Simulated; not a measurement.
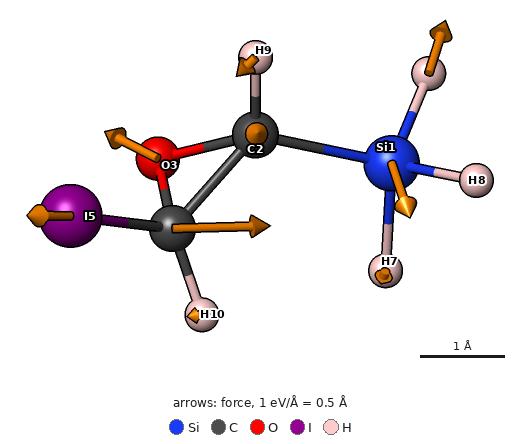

Starting geometry of C2H5IOSi (coarse preliminary run) with the computed forces as orange arrows. Style: ball-and-stick. Shown at a tilt.

The start comes from a force field.

These are results of RKS PBE-D4/def2-SVP, not measurements. Set-up: force threshold 0.03 eV/Å; at most 200 steps.

Question: What follows when this structure is relaxed?

Answer: It isn't relaxed: the largest force vector, on a C atom, is 2.45 eV/Å. The final displacements follow the starting forces only in part (cosine between the two patterns 0.36). The largest move after the best rigid fit is that of an H atom, 0.22 Å. Largest moves by element: H 0.22 Å, I 0.13 Å, Si 0.09 Å, C 0.08 Å, O 0.07 Å. Some distances before and after: C–I 2.053 → 2.181 Å, H–Si 1.419 → 1.503 Å, C–O 1.421 → 1.470 Å, C–C 1.519 → 1.479 Å. Among the angles between lasting bonds that change: C–C–H 115.6° → 123.8°, I–C–H 115.0° → 108.6°, O–C–H 118.4° → 113.0°. The energy falls by 7.52 kcal/mol in 6 accepted moves (7 points after the start). The largest force component goes from 1.7 to 0.029 eV/Å. The line search rejected the trial step at point 3 of the run, counted from 0. Cost: 12 s on 4 threads of Arm Neoverse V1 (shared host).
